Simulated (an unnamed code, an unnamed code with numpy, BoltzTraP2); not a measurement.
# Carriers in Cu3SeI (invented, antiperovskite type), part 3 of 4

Wanted: the gap, valleys, effective masses and constant-relaxation-time transport of Cu3SeI (invented, antiperovskite type).

unnamed code; DFT PBEsol, scalar-relativistic, plane waves, PAW.

So far, gap on the ground-state mesh (eV): 0.414 in steps 3, 4 and 5. The relaxed cell has a = 4.642 Å (conventional setting).

## 9. Curvature at the band edges

The curvature is taken from levels at small steps around each extremum, in 13 directions and at two step lengths.

Contents of input.yaml:

```yaml
crystal:
  lattice:
    - [4.6419871192, 0.0, 0.0]
    - [0.0, 4.6419871192, 0.0]
    - [0.0, 0.0, 4.6419871192]
  atoms:
    - { symbol: I, position: [0.0, 0.0, 0.0] }
    - { symbol: Se, position: [0.5, 0.5, 0.5] }
    - { symbol: Cu, position: [0.5, 0.5, 0.0] }
    - { symbol: Cu, position: [0.5, 0.0, 0.5] }
    - { symbol: Cu, position: [0.0, 0.5, 0.5] }
kpoints:
  mp_grid: { grid: [8, 8, 8] }
hamiltonian:
  xc: pbesol
scf:
  occupations: { method: gaussian, width: 0.01 }
  n_extra_bands: 11
output:
  eigenvalues: true
  eigenstates:
    kpoints:
      - [0.0, -0.5, -0.5]
      - [0.005910362, -0.5, -0.5]
      - [0.0, -0.494089638, -0.5]
      - [0.0, -0.5, -0.494089638]
      - [0.004179257, -0.495820743, -0.5]
      - [0.004179257, -0.504179257, -0.5]
      - [0.004179257, -0.5, -0.495820743]
      - [0.004179257, -0.5, -0.504179257]
      [... 204 more points cut here ...]
checkpoint:
  read: start.run
  write: ck
  compress: false
  write_wavefunctions: false
  write_every: 100000
```

Run with:

```bash
> dft run input.yaml --threads 4 --pin off --max-ram 9216MiB --backend cpu --events-out ev --progress --plain --runs-dir out
```

Numbers of over 12 decimals in the logs are rounded to 6 here.

Log:

```text
[...]
Crystal: 5 atoms, lattice volume = 100.026 Å³
Basis set: ecut = 420 eV, 1935 PW (Γ)
Bands: 56, of which v1, the nominal top of the filled ones, is band 45 counted from 1 (44 counted from 0)
Symmetry: 48 space group operations
[...]
k-points: 35 of 512
[...]
SCF iter   3: F=-32621.585841 eV  HF=-32621.585841 eV  |F-HF|=5.09e-11  |Δ(HF+E_count)|=  1.38e-10  Δρ=3.98e-7  dr2=9.53e-11  ethr=1.00e-12  ⟨swp⟩=1.9  Hψ=4643  notcnv=0
SCF 1 converged in 3 iterations: F = -32621.585841 eV  dr2 = 9.53e-11
[...]
SCF converged after 3 iterations
Free energy (F): -32621.585841 eV
[...]
Internal energy: -32621.585841 eV  (E = F + TS)
E sigma→0 (E₀):  -32621.585841 eV
Fermi energy:    10.847436 eV
[...]
--- Band table (eV; the first three rows and the last of 35) ---
  k-point 0: bands = [... 41 lower, 8.9487, 8.9487, 8.9487, 9.0799, 11.6158, 11.6158, 11.6348, 17.5034, ... 7 higher]
  k-point 1: bands = [... 41 lower, 9.0633, 9.0907, 9.0907, 9.1799, 11.6666, 11.9388, 12.1097, 16.5957, ... 7 higher]
  k-point 2: bands = [... 41 lower, 9.0295, 9.3654, 9.3654, 9.4020, 11.8175, 12.7803, 13.2956, 15.4060, ... 7 higher]
  k-point 34: bands = [... 41 lower, 8.9942, 9.6748, 9.6748, 9.6748, 15.6031, 15.6031, 15.6031, 16.4536, ... 7 higher]
```

The job ended after 7.9 s (4 threads of Intel Xeon Platinum 8488C (Sapphire Rapids), shared host; peak memory 0.83 GiB; 30 s of CPU time).

This step gave:

- gap: 0.4136 eV
- least direct gap at the extrema: 0.4136 eV

Principal masses from central differences at 0.008 and 0.03 1/Å; none where several bands meet, where no mass tensor could be fitted or where the gap at the point is too small for a parabola. Band extrema:

```
      band     point     k1      k2      k3  valleys in the zone  degeneracy  E - E_VBM (eV)  direct gap there (eV)  m1 (m_e)  m2 (m_e)  m3 (m_e)  DOS mass of one valley (m_e)  conductivity mass (m_e)  non-parabolicity (1/eV)
conduction         M      0    -0.5    -0.5                    3           1          0.4136                 0.4136      0.14     0.251     0.251                         0.207                    0.198                        -
conduction         Γ      0       0       0                    1           2          0.9753                  2.536         -         -         -                             -                        -                        -
   valence         M      0    -0.5    -0.5                    3           2               0                 0.4136         -         -         -                             -                        -                        -
   valence  Γ-R 0.59  0.296  0.2945  0.2945                    8           1         -0.1372                  2.788     0.228      3.03      3.07                          1.28                    0.594                        -
```

Cartesian directions of the cell. Directional masses, by row:

```
      band     point  branch from the edge  offset from the edge (eV)  m along 100 (m_e)  m along 010 (m_e)  m along 001 (m_e)  m along 110 (m_e)  m along 101 (m_e)  m along 011 (m_e)  m along 111 (m_e)
conduction         M                     1                          0              0.139              0.251              0.251              0.179              0.179              0.251              0.198
conduction         Γ                     1                          0               2.15               2.15               2.15              0.881              0.881              0.881              0.549
conduction         Γ                     2                          0              0.315              0.315              0.315                0.4                0.4                0.4              0.549
conduction         Γ                     3                      0.019              0.224              0.224              0.224              0.225              0.225              0.225              0.225
   valence         M                     1                          0              0.517              0.411              0.411              0.459              0.459               1.47              0.914
   valence         M                     2                          0              0.517              0.238              0.238              0.326              0.326              0.168              0.217
   valence  Γ-R 0.59                     1                          0              0.596              0.593              0.593               0.33               0.33              0.328              0.228
```

Band alignment, in eV, zero at the valence-band maximum:

```
                  energy (eV)
    conduction M         0.41
    conduction Γ         0.97
    conduction Γ         0.97
    conduction Γ         0.99
       valence M         0.00
       valence M         0.00
valence Γ-R 0.59        -0.14
```

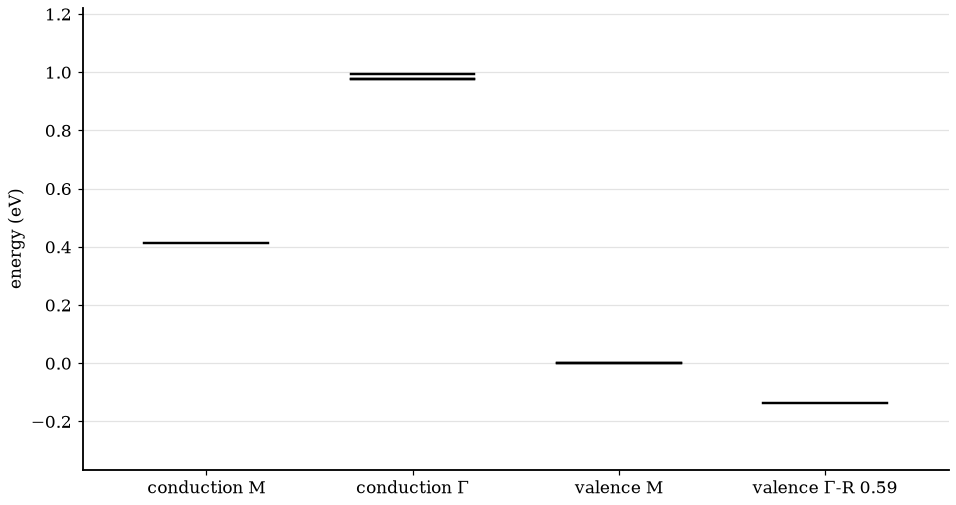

Band alignment.

The refined gap is 0.414 eV, within a few meV of the value on the ground-state mesh. Spin–orbit coupling is left out, and with these heavy atoms it can move the edges and change the masses.

## 10. Transport from the interpolated bands

The bands are interpolated by star functions and summed on a fine mesh. With rigid bands and one relaxation time τ, the Seebeck coefficient is free of τ and the conductivities scale with it.

This step: DFT PBEsol, scalar-relativistic, plane waves, PAW (unnamed code with numpy post-processing).

Numbers from this step:

| Item | Value |
| --- | --- |
| hole density-of-states mass at 300 K | 1.77 m_e, all valleys |
| electron density-of-states mass at 300 K | 0.469 m_e, all valleys; rough where light |
| gap used | 0.4136 eV |

Rigid bands, constant relaxation time; rows that the mesh does not resolve are left out; x, y and z agree. Transport, by row, the first 40 of 48 rows:

```
T (K)  doping (cm^-3, + holes)  mu - E_VBM (eV)  S x (uV/K)  sigma/tau x (1/(Ω m s))  kappa_e/tau x (W/(m K s))  S² sigma/tau x (W/(m K² s))  R_H, B along z (cm³/C)  Lorenz number (1e-8 V²/K²)  conductivity mass (m_e)  minority/majority carriers  mean S with tau ~ 1/DOS (uV/K)
  300                 -1.00e21           0.9502       -20.6                  7.99e19                    5.98e14                      3.40e10                -0.00535                         2.5                    0.353                    6.50e-18                            11.2
  300                 -3.00e20           0.6905       -42.5                  2.82e19                    2.00e14                      5.09e10                 -0.0182                        2.37                      0.3                    5.00e-13                           -20.2
  300                 -1.00e20           0.5585       -73.2                  1.05e19                    7.18e13                      5.61e10                 -0.0561                        2.28                    0.269                    2.50e-10                           -41.4
  300                 -3.00e19           0.4762      -132.4                  3.46e18                    2.18e13                      6.06e10                  -0.192                         2.1                    0.245                     2.00e-8                           -89.1
  300                 -1.00e19           0.4294      -207.9                  1.20e18                    7.13e12                      5.21e10                  -0.582                        1.97                    0.234                     3.60e-7                          -158.5
  300                 -3.00e18           0.3912      -303.9                  3.68e17                    2.11e12                      3.40e10                   -1.95                        1.91                     0.23                     5.30e-6                            -250
  300                 -1.00e18           0.3607      -396.2                  1.23e17                    7.01e11                      1.93e10                   -5.85                        1.89                    0.229                     5.20e-5                          -340.4
  300                 -1.00e17           0.3004      -589.5                  1.24e16                    9.49e10                       4.33e9                   -57.9                        2.54                    0.228                      0.0053                          -535.8
  300                  1.00e17           0.1649       761.5                  4.70e15                    1.00e11                       2.72e9                    59.6                        7.14                    0.603                      0.0053                           530.6
  300                  1.00e18           0.1054       589.4                  4.60e16                    3.49e11                      1.60e10                    6.38                        2.53                    0.613                     5.40e-5                           484.7
  300                  3.00e18           0.0768       495.6                  1.38e17                    1.03e12                      3.38e10                    2.13                        2.49                    0.614                     5.90e-6                           392.1
  300                  1.00e19           0.0449       394.1                  4.55e17                    3.41e12                      7.07e10                   0.635                         2.5                    0.619                     5.20e-7                           290.8
  300                  3.00e19           0.0144       305.5                  1.34e18                    1.01e13                      1.25e11                   0.209                        2.53                    0.631                     5.30e-8                           202.4
  300                  1.00e20          -0.0232       219.7                  4.22e18                    3.30e13                      2.04e11                  0.0605                        2.61                    0.668                     3.70e-9                           117.4
  300                  3.00e20          -0.0659       161.3                  1.15e19                    9.43e13                      3.00e11                  0.0184                        2.73                    0.734                    2.40e-10                            59.5
  300                  1.00e21          -0.1257       125.8                  3.38e19                    2.59e14                      5.34e11                 0.00413                        2.56                    0.835                    7.00e-12                            18.7
  600                 -1.00e21           0.9354       -49.1                  7.88e19                    1.19e15                      1.90e11                -0.00537                        2.52                    0.357                     4.20e-9                             5.1
  600                 -3.00e20           0.6801       -80.9                  2.78e19                    3.78e14                      1.82e11                 -0.0183                        2.27                    0.305                     2.00e-6                           -41.4
  600                 -1.00e20           0.5394      -135.3                  1.01e19                    1.30e14                      1.85e11                 -0.0561                        2.13                    0.278                     9.00e-5                           -85.9
  600                 -3.00e19           0.4403      -215.7                  3.23e18                    4.09e13                      1.50e11                   -0.19                        2.11                    0.262                       0.002                          -160.4
  600                 -1.00e19           0.3727      -293.2                  1.13e18                    1.99e13                      9.73e10                  -0.553                        2.93                    0.255                       0.022                          -243.2
  600                 -3.00e18           0.3158      -322.4                  4.31e17                    2.36e13                      4.48e10                   -1.38                        9.11                        -                        0.18                          -323.5
  600                 -1.00e18           0.2875      -261.9                  2.81e17                    3.22e13                      1.93e10                   -1.86                          19                        -                        0.54                            -359
  600                 -1.00e17            0.273      -188.2                  2.37e17                    3.73e13                       8.39e9                   -1.94                        26.2                        -                        0.94                          -372.2
  600                  1.00e17           0.2697      -166.9                  2.29e17                    3.83e13                       6.39e9                   -1.92                        27.9                        -                        0.94                          -374.4
  600                  1.00e18           0.2553       -53.6                  2.07e17                    4.22e13                       5.93e8                   -1.68                          34                        -                        0.54                          -378.8
  600                  3.00e18           0.2279       203.2                  2.06e17                    4.26e13                       8.50e9                  -0.681                        34.4                        -                        0.19                          -348.6
  600                  1.00e19           0.1749       471.7                  3.84e17                    2.65e13                      8.54e10                   0.268                        11.5                    0.753                       0.025                           -50.1
  600                  3.00e19           0.1186       455.3                  1.05e18                    2.17e13                      2.18e11                   0.145                        3.45                    0.808                      0.0028                             235
  600                  1.00e20           0.0543       365.7                  3.42e18                    4.72e13                      4.57e11                  0.0444                         2.3                    0.825                     2.40e-4                           225.4
  600                  3.00e20          -0.0081         282                  9.94e18                    1.27e14                      7.91e11                  0.0137                        2.13                    0.851                     2.40e-5                           155.1
  600                  1.00e21          -0.0859       199.9                  3.11e19                    3.58e14                      1.24e12                 0.00322                        1.92                    0.906                     1.60e-6                            94.2
  900                 -1.00e21           0.9137       -76.3                  7.70e19                    1.75e15                      4.48e11                -0.00544                        2.52                    0.366                     6.10e-6                            -4.8
  900                 -3.00e20           0.6605      -117.9                  2.70e19                    5.54e14                      3.76e11                 -0.0183                        2.28                    0.313                     5.30e-4                           -62.3
  900                 -1.00e20           0.5081      -180.1                  9.84e18                    2.17e14                      3.19e11                  -0.055                        2.44                     0.29                       0.011                          -123.2
  900                 -3.00e19           0.3982      -226.1                  3.63e18                    1.76e14                      1.86e11                   -0.15                        5.39                        -                        0.14                          -197.6
  900                 -1.00e19           0.3457      -193.8                  2.23e18                    2.33e14                      8.37e10                  -0.222                        11.6                        -                        0.48                          -239.2
  900                 -3.00e18           0.3248      -151.7                  1.90e18                    2.65e14                      4.36e10                  -0.238                        15.6                        -                         0.8                          -254.6
  900                 -1.00e18           0.3189      -135.4                  1.82e18                    2.75e14                      3.34e10                   -0.24                        16.8                        -                        0.93                          -258.6
  900                 -1.00e17           0.3162      -127.5                  1.79e18                    2.79e14                      2.91e10                   -0.24                        17.3                        -                        0.99                          -260.4
```

Mean of the diagonal. Seebeck coefficient against p-type doping:

```
p-type doping (cm^-3)  300 K (μV/K)  600 K (μV/K)  900 K (μV/K)
               1.0e17           762          -167          -126
               1.0e18           589         -53.6          -117
               3.0e18           496           203         -97.4
               1.0e19           394           472         -17.9
               3.0e19           306           455           197
               1.0e20           220           366           372
               3.0e20           161           282           331
               1.0e21           126           200           240
```

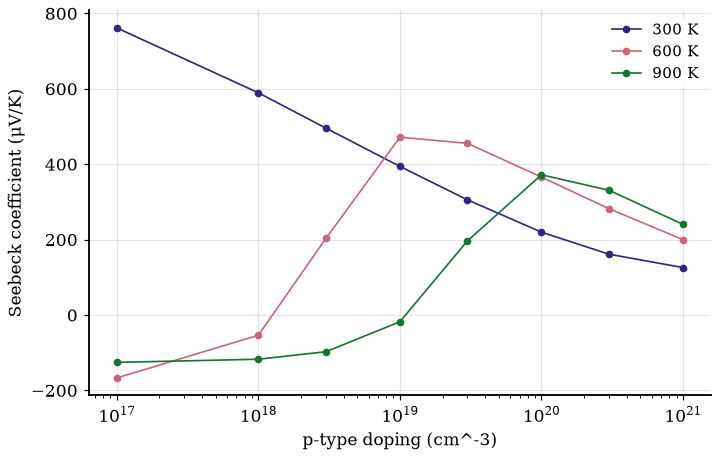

Seebeck coefficient, plotted against p-type doping.

The density of states has structure finer than the step of the table below, so its rows give means over 0.25 eV, whole bins alone (the curve runs from -1.5 to 1.9 eV). Peaks (eV: height): -1.480: 5.71, -1.020: 13.8, 1.580: 3.12.

Density of states against energy, zero at the valence-band maximum; means over each step:

```
energy (eV)  density of states (states/eV/cell)
      -1.25                                4.77
      -1.00                                8.90
      -0.75                                4.18
      -0.50                                4.35
      -0.25                                4.21
       0.00                               0.275
       0.25                                   0
       0.50                              0.0719
       0.75                               0.225
       1.00                               0.529
       1.25                                1.19
       1.50                                2.27
       1.75                                1.81
```

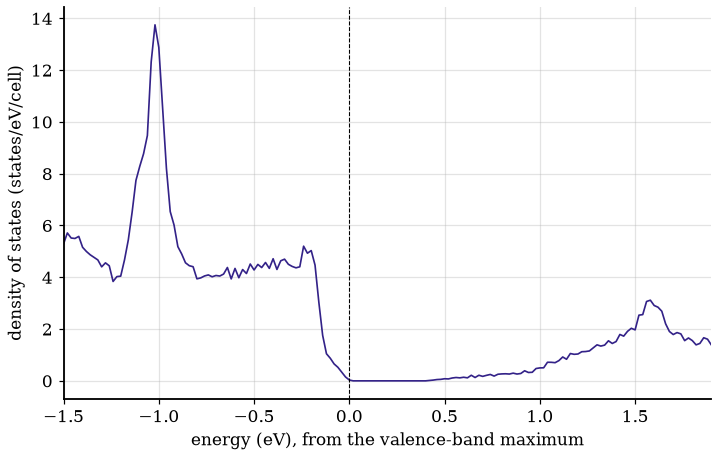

Density of states, plotted against energy.

The hot, lightly doped rows show conduction by both carriers. Its onset is set by the gap, which a semilocal level does not get right.

Settings: bands on 12×12×12 points, 599 star functions (5 a point), sums on 77×77×77; no shift of the gap.

The thermal density-of-states mass of electrons, 0.47 mₑ, agrees with 0.43 mₑ from the curvature and the valley count.

(Part 3 of 4 ends here.)

[Launcher and loader lines and one remark on files are left out of these logs.]

[Logs are printed without paths, hosts, clocks, repeated set-up lines and the standing remarks that a program may print on its own settings, such as how far it seeks lower states.]

[Hosts, paths, dates, database ids (printed as entryN), source tags and the programs' standing remarks are cut or masked in the printed files.]
